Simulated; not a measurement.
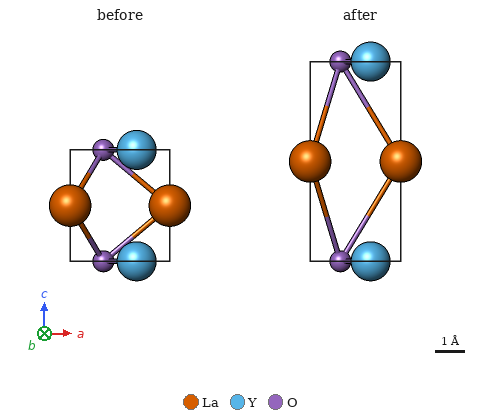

The structure of crystalline LaYO (a generated structure, set up in P-6m2) (coarse preliminary run) before (left) and after (right) a relaxation, at one scale.

The picture is a ball-and-stick view of the cell of the calculation, seen along the b axis.

The calculation used DFT PBE, scalar-relativistic, plane waves, PAW. Set-up: plane-wave cutoff 420 eV; k-point mesh 6 × 6 × 4; occupations gaussian; smearing width 0.1 eV; no spin polarisation; cell and atoms relaxed; force threshold 0.04 eV/Å; at most 70 steps.

Describe what moved and what it gained.

After 17 accepted moves (20 points after the start) the energy has fallen by 2.548 eV per cell of the calculation. All forces vanish by symmetry, so only the cell relaxes. The pressure goes from 8.23 to 0.05 GPa. At 3 points the geometry stayed and the basis and grid were re-selected for the new cell (energy shift of 0.487 eV per cell of the calculation at most each time). No atom moves by more than 0.005 Å relative to the cell. The drawn cell changes as follows: a = b 4.108 → 3.737 Å (−9.0 %), c 3.973 → 7.123 Å (+79.3 %); the volume changes by +48.4 %. Among the contacts that change: La–O 3.094 → 4.164 Å, La–Y 3.094 → 4.164 Å, O–Y 2.372 → 2.157 Å. The space group stays P-6m2 (No. 187).

Limits of the set-up: the k-point mesh may be coarse for a cell with partly filled bands.

The PBE cell relaxation behind this (3 atoms in its input) took 38 s on one thread of Intel Xeon Platinum 8559C (Emerald Rapids), with a peak memory of 0.46 GiB. Launch command: `dft run input.yaml --threads 1 --pin off --max-ram 2560MiB --backend cpu --events-out ev --progress --plain --runs-dir out`. The host was shared, so the time is rough. The program was a development build.
